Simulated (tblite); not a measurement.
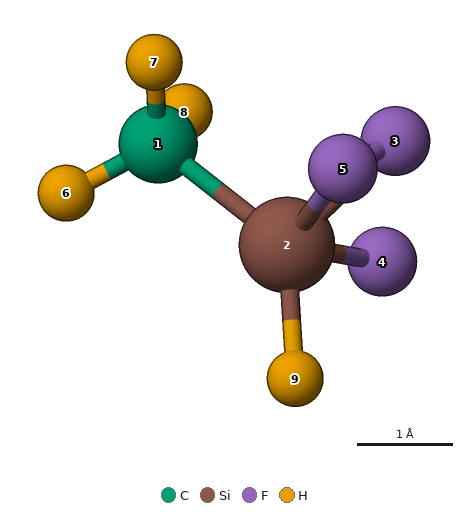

Figure 1. The starting structure (ball-and-stick view, seen at a tilt; atoms are numbered from 1 in the order of the input).

Geometry relaxation, with input and output: CH₄F₃Si (charge −1)

The run: geometry relaxation of CH₄F₃Si, charge −1. Method and program: GFN2-xTB geometry optimisation, gas phase (tblite 0.8.0).

**Log**
```
step      E/eV     max force
  0    -535.91975   27.327
  1    -548.44233   32.551
  2    -553.85268    8.289
  3    -554.21057    7.771
  4    -554.80125    6.647
  5    -555.05077    5.915
  6    -555.26019    5.119
  7    -555.45533    4.408
  8    -555.76137    3.573
  9    -556.24353    1.880
 10    -556.44236    1.975
 11    -556.75529    1.585
 12    -556.91820    1.879
 13    -557.00193    1.760
 14    -557.26292    1.553
 15    -557.32021    1.179
 16    -557.42082    0.846
 17    -557.50383    0.733
 18    -557.54301    0.864
 19    -557.57206    0.916
 20    -557.61206    0.723
 21    -557.65339    0.520
 22    -557.67846    0.555
 23    -557.69340    0.529
 24    -557.71011    0.343
 25    -557.72190    0.451
 26    -557.73104    0.453
 27    -557.74109    0.399
 28    -557.74788    0.391
 29    -557.75266    0.339
 30    -557.75582    0.228
 31    -557.75789    0.127
 32    -557.75927    0.102
 33    -557.76016    0.103
 34    -557.76073    0.075
 35    -557.76118    0.056
 36    -557.76168    0.073
 37    -557.76228    0.085
 38    -557.76281    0.077
 39    -557.76313    0.058
 40    -557.76333    0.050
 41    -557.76353    0.051
 42    -557.76375    0.063
 43    -557.76392    0.043
 44    -557.76402    0.025
 45    -557.76407    0.025
 46    -557.76411    0.025
 47    -557.76415    0.019
 48    -557.76416    0.007
 49    -557.76417    0.007
 50    -557.76417    0.007
 51    -557.76417    0.009
 52    -557.76418    0.006
 53    -557.76418    0.004
 54    -557.76418    0.004
 55    -557.76418    0.006
 56    -557.76418    0.008
 57    -557.76419    0.009
 58    -557.76419    0.006
 59    -557.76419    0.004
 60    -557.76419    0.003
 61    -557.76419    0.003
 62    -557.70924    1.000
 63    -557.74589    0.561
 64    -557.76221    0.324
 65    -557.76387    0.173
 66    -557.76498    0.077
 67    -557.76510    0.040
 68    -557.76520    0.029
 69    -557.76523    0.021
 70    -557.76525    0.013
 71    -557.76526    0.009
 72    -557.76526    0.008
 73    -557.76527    0.010
 74    -557.76527    0.009
 75    -557.76528    0.004
 76    -557.76528    0.005
 77    -557.76528    0.006
 78    -557.76528    0.010
 79    -557.76529    0.009
 80    -557.76529    0.008
 81    -557.76530    0.009
 82    -557.76530    0.010
 83    -557.76531    0.015
 84    -557.76532    0.013
 85    -557.76533    0.010
 86    -557.76534    0.010
 87    -557.76535    0.013
 88    -557.76536    0.018
 89    -557.76537    0.014
 90    -557.76538    0.009
 91    -557.76538    0.007
 92    -557.76539    0.014
 93    -557.76540    0.023
 94    -557.76542    0.025
 95    -557.76544    0.016
 96    -557.76546    0.012
 97    -557.76549    0.017
 98    -557.76553    0.034
 99    -557.76560    0.052
100    -557.76571    0.054
101    -557.76581    0.032
102    -557.76583    0.053
103    -557.76594    0.050
104    -557.76600    0.034
105    -557.76618    0.031
106    -557.76632    0.037
107    -557.76649    0.029
108    -557.76660    0.050
109    -557.76669    0.045
110    -557.76686    0.033
111    -557.76711    0.067
112    -557.76732    0.037
113    -557.76751    0.038
114    -557.76771    0.039
115    -557.76779    0.023
116    -557.76786    0.036
117    -557.76795    0.022
118    -557.76807    0.020
119    -557.76811    0.021
120    -557.76817    0.034
121    -557.76823    0.024
122    -557.76831    0.037
123    -557.76838    0.027
124    -557.76843    0.026
125    -557.76848    0.019
126    -557.76851    0.042
127    -557.76859    0.018
128    -557.76865    0.020
129    -557.76866    0.055
130    -557.76875    0.017
131    -557.76878    0.015
132    -557.76875    0.054
133    -557.76884    0.012
134    -557.76886    0.011
135    -557.76890    0.015
136    -557.76891    0.008
137    -557.76891    0.004
138    -557.76892    0.003
139    -557.76892    0.005
140    -557.76893    0.007
141    -557.76894    0.007
142    -557.76894    0.004
143    -557.76895    0.004
144    -557.76895    0.004
145    -557.76895    0.003
```

**Trajectory as extended XYZ (Å, eV, eV/Å), 12 frames, from step=0 to step=145**
```
9
Properties=species:S:1:pos:R:3:forces:R:3 step=0 energy=-535.91975
C     1.1794   -0.0945   -0.1144    0.4660   0.8280  -2.0730
Si   -0.6004    0.2164    0.3788    6.7040   3.4610   9.7170
F    -1.4957   -0.7502   -0.6522   -3.2220  10.9500 -24.5800
F    -0.9969    1.4578   -0.6632   -0.3620   1.3660  -1.9380
F    -1.4273   -1.2566    0.2462   -2.4190 -17.4780  20.8670
H     1.9063    0.1763    0.6684   -0.4650  -0.3490  -0.5060
H     1.2027   -1.1466   -0.3607    0.9110  -0.5310  -0.1130
H     1.4394    0.4820   -1.0084    1.2250   0.1800  -1.1460
H    -1.1940    0.9214    1.4803   -2.8380   1.5720  -0.2270
9
Properties=species:S:1:pos:R:3:forces:R:3 step=13 energy=-557.00193
C     1.1598   -0.1221   -0.1700    0.0570  -0.1510   0.1600
Si   -0.6782    0.1460    0.2831   -1.1470  -0.8070  -1.0640
F    -1.4046   -0.4744   -1.0261   -0.0630   0.5190  -1.0490
F    -0.7139    1.7195   -0.4406    0.2140   0.0170  -0.0950
F    -1.5386   -1.5254    0.8865    1.1260   0.7130   0.6630
H     1.8607    0.1807    0.5990   -0.0240  -0.1370   0.2590
H     1.3374   -1.1586   -0.4350    0.0550  -0.0850   0.1930
H     1.4155    0.4683   -1.0485   -0.2810   0.0330   0.0490
H    -1.4245    0.7721    1.3263    0.0650  -0.1010   0.8840
9
Properties=species:S:1:pos:R:3:forces:R:3 step=26 energy=-557.73104
C     1.0802   -0.1766   -0.1259    0.1230   0.0400  -0.0430
Si   -0.7701    0.1308    0.1736    0.1270   0.0730  -0.4290
F    -1.5737   -0.3027   -1.1879   -0.1260  -0.0260   0.1050
F    -0.7048    1.7570   -0.4722   -0.0280  -0.1700   0.0350
F    -1.0608   -1.4456    0.8125   -0.0910   0.0950  -0.0040
H     1.6927    0.1371    0.7149   -0.0420   0.0210   0.0090
H     1.2958   -1.2227   -0.3213   -0.0340   0.0040   0.0390
H     1.3798    0.4008   -0.9934    0.1720   0.0030  -0.0060
H    -1.3253    0.7279    1.3744   -0.1020  -0.0400   0.2940
9
Properties=species:S:1:pos:R:3:forces:R:3 step=39 energy=-557.76313
C     1.0965   -0.1673   -0.1332   -0.0220   0.0150  -0.0100
Si   -0.7680    0.1397    0.1307   -0.0220  -0.0080   0.0320
F    -1.6926   -0.2905   -1.1530    0.0050   0.0330   0.0050
F    -0.7406    1.7422   -0.5053    0.0310  -0.0340  -0.0350
F    -1.0525   -1.4359    0.7698   -0.0070  -0.0210   0.0030
H     1.6525    0.1517    0.7443    0.0010  -0.0080  -0.0040
H     1.3041   -1.2210   -0.2919    0.0020   0.0080   0.0210
H     1.4790    0.3872   -0.9837   -0.0010   0.0280  -0.0090
H    -1.2648    0.6998    1.3971    0.0130  -0.0120  -0.0030
9
Properties=species:S:1:pos:R:3:forces:R:3 step=52 energy=-557.76418
C     1.0955   -0.1657   -0.1319    0.0030  -0.0010   0.0010
Si   -0.7696    0.1344    0.1303    0.0030  -0.0020  -0.0040
F    -1.7083   -0.2832   -1.1467   -0.0020   0.0010   0.0020
F    -0.7256    1.7315   -0.5175    0.0010   0.0020  -0.0010
F    -1.0588   -1.4424    0.7652    0.0010   0.0000   0.0000
H     1.6483    0.1561    0.7468    0.0000   0.0000  -0.0020
H     1.3127   -1.2175   -0.2888    0.0010   0.0010   0.0000
H     1.4744    0.3952   -0.9805   -0.0010  -0.0020   0.0010
H    -1.2550    0.6977    1.3979   -0.0050   0.0010   0.0030
9
Properties=species:S:1:pos:R:3:forces:R:3 step=65 energy=-557.76387
C     1.1040   -0.1582   -0.1373   -0.1700   0.0210   0.0250
Si   -0.7628    0.1320    0.1281   -0.0890  -0.0070  -0.0260
F    -1.7051   -0.2806   -1.1506    0.0350   0.0170   0.0330
F    -0.7203    1.7344   -0.5160    0.0120  -0.0480   0.0240
F    -1.0626   -1.4470    0.7597    0.0300   0.0130  -0.0240
H     1.6623    0.4092    0.6005    0.0630  -0.0160  -0.0020
H     1.3588   -1.2068   -0.0292    0.0570   0.0190  -0.0100
H     1.4117    0.1827   -1.1202    0.0490  -0.0220  -0.0080
H    -1.2546    0.6856    1.3980    0.0130   0.0240  -0.0130
9
Properties=species:S:1:pos:R:3:forces:R:3 step=79 energy=-557.76529
C     1.0984   -0.1572   -0.1354   -0.0020   0.0000  -0.0010
Si   -0.7683    0.1320    0.1285    0.0060  -0.0060  -0.0040
F    -1.7074   -0.2786   -1.1503   -0.0010   0.0020   0.0000
F    -0.7209    1.7317   -0.5134    0.0020  -0.0030   0.0020
F    -1.0598   -1.4482    0.7550    0.0010   0.0040  -0.0020
H     1.6679    0.4077    0.5976   -0.0020   0.0040   0.0000
H     1.3640   -1.2037   -0.0276   -0.0030   0.0000   0.0020
H     1.4136    0.1779   -1.1190    0.0010  -0.0010  -0.0020
H    -1.2562    0.6896    1.3975   -0.0030   0.0010   0.0050
9
Properties=species:S:1:pos:R:3:forces:R:3 step=92 energy=-557.76539
C     1.0991   -0.1573   -0.1356    0.0040   0.0000   0.0000
Si   -0.7675    0.1310    0.1279   -0.0080   0.0100   0.0050
F    -1.7157   -0.2684   -1.1473    0.0030   0.0010  -0.0050
F    -0.7131    1.7343   -0.5061   -0.0020  -0.0070   0.0030
F    -1.0554   -1.4535    0.7449   -0.0040   0.0030   0.0010
H     1.6671    0.4221    0.5872    0.0010   0.0000  -0.0020
H     1.3670   -1.2012   -0.0101    0.0040   0.0000   0.0020
H     1.4131    0.1618   -1.1251   -0.0040  -0.0020   0.0000
H    -1.2633    0.6825    1.3971    0.0050  -0.0060  -0.0040
9
Properties=species:S:1:pos:R:3:forces:R:3 step=105 energy=-557.76618
C     1.1000   -0.1585   -0.1332    0.0130   0.0040   0.0030
Si   -0.7682    0.1252    0.1303    0.0060   0.0040  -0.0120
F    -1.7155   -0.2134   -1.1633    0.0070  -0.0060  -0.0030
F    -0.6897    1.7487   -0.4461   -0.0140   0.0080   0.0080
F    -1.0779   -1.4781    0.6836    0.0140   0.0030  -0.0040
H     1.6664    0.5187    0.5016   -0.0090  -0.0220  -0.0200
H     1.4004   -1.1739    0.1068   -0.0220   0.0200   0.0010
H     1.3845    0.0487   -1.1616   -0.0010  -0.0110   0.0220
H    -1.2686    0.6339    1.4146    0.0060   0.0010   0.0050
9
Properties=species:S:1:pos:R:3:forces:R:3 step=118 energy=-557.76807
C     1.0977   -0.1558   -0.1311    0.0080  -0.0060   0.0020
Si   -0.7687    0.1288    0.1307   -0.0020   0.0000  -0.0080
F    -1.6871   -0.1369   -1.2014   -0.0070  -0.0120   0.0070
F    -0.7016    1.7838   -0.3462    0.0110   0.0010   0.0090
F    -1.0893   -1.5033    0.5838   -0.0110   0.0030  -0.0040
H     1.6700    0.6325    0.3498   -0.0020  -0.0050  -0.0190
H     1.4153   -1.1062    0.2857    0.0010   0.0090   0.0010
H     1.3517   -0.1497   -1.1876    0.0050   0.0110   0.0140
H    -1.2566    0.5583    1.4492   -0.0030   0.0000  -0.0020
9
Properties=species:S:1:pos:R:3:forces:R:3 step=131 energy=-557.76878
C     1.0994   -0.1542   -0.1313   -0.0070   0.0010   0.0050
Si   -0.7685    0.1269    0.1286   -0.0040   0.0050   0.0090
F    -1.6887   -0.0703   -1.2138    0.0040  -0.0030   0.0000
F    -0.6917    1.8031   -0.2655    0.0050   0.0020  -0.0100
F    -1.0984   -1.5237    0.5023    0.0080   0.0060  -0.0110
H     1.6660    0.7053    0.2138   -0.0030   0.0010   0.0000
H     1.4398   -1.0265    0.4169    0.0090  -0.0080   0.0020
H     1.3375   -0.3053   -1.1806   -0.0100  -0.0010   0.0000
H    -1.2639    0.4959    1.4624    0.0000  -0.0040   0.0050
9
Properties=species:S:1:pos:R:3:forces:R:3 step=145 energy=-557.76895
C     1.0990   -0.1532   -0.1294    0.0010  -0.0010  -0.0010
Si   -0.7687    0.1279    0.1290    0.0010   0.0010   0.0000
F    -1.6839   -0.0336   -1.2218    0.0010  -0.0010  -0.0010
F    -0.6888    1.8132   -0.2235    0.0010   0.0010   0.0010
F    -1.0987   -1.5323    0.4543    0.0000   0.0000   0.0010
H     1.6632    0.7358    0.1347    0.0000  -0.0010  -0.0010
H     1.4541   -0.9753    0.4841    0.0000   0.0010  -0.0010
H     1.3228   -0.3922   -1.1654    0.0000   0.0000   0.0000
H    -1.2675    0.4611    1.4708   -0.0030   0.0000   0.0010
```

This output came from the following input.

**Input file**
```
{"job": {"xc": "GFN2-xTB", "basis": "xTB", "kind": "relax"}, "charge": -1, "multiplicity": 1}
C      1.179400    -0.094500    -0.114400
Si    -0.600400     0.216400     0.378800
F     -1.495700    -0.750200    -0.652200
F     -0.996900     1.457800    -0.663200
F     -1.427300    -1.256600     0.246200
H      1.906300     0.176300     0.668400
H      1.202700    -1.146600    -0.360700
H      1.439400     0.482000    -1.008400
H     -1.194000     0.921400     1.480300
```

The first line tells a small driver script what to run in tblite; the rest is the geometry in Å.

Run as:
```bash
OMP_NUM_THREADS=1 python <driver script> task.json out
```

**Summary**

- outcome: converged
- total energy: −557.7690 eV
- hardware: 1 CPU thread, shared host
- peak memory: 0.18 GiB

Time and hardware: the GFN2-xTB geometry optimisation behind this (9 atoms in its input) took 0.24 s of wall time on one thread of Intel Xeon Platinum 8488C. The machine was shared with other jobs, which can slow a run.
